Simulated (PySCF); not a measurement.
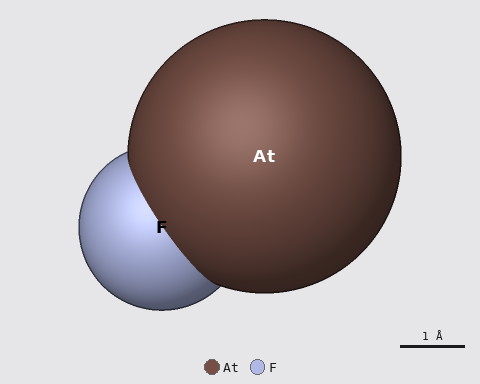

A diatomic species, drawn at its MP2/def2-TZVPP bond length. Charge 0, singlet. Program: PySCF 2.14.0; At def2-TZVPP with ECP60, F def2-TZVPP; scalar-relativistic core potentials.

Give the equilibrium distance, the harmonic wavenumber and the dissociation energy to ground-configuration atoms with CCSD/def2-TZVPP; MP2/def2-TZVPP; SCS-MP2/def2-TZVPP.

The species is AtF.

| level | r_e (Å) | ω_e (cm⁻¹) | D_e (eV) |
| --- | --- | --- | --- |
| CCSD/def2-TZVPP | 1.997 | 596 | 2.49 |
| MP2/def2-TZVPP | 2.003 | 593 | 2.95 |
| SCS-MP2/def2-TZVPP | 2.008 | 584 | 2.80 |
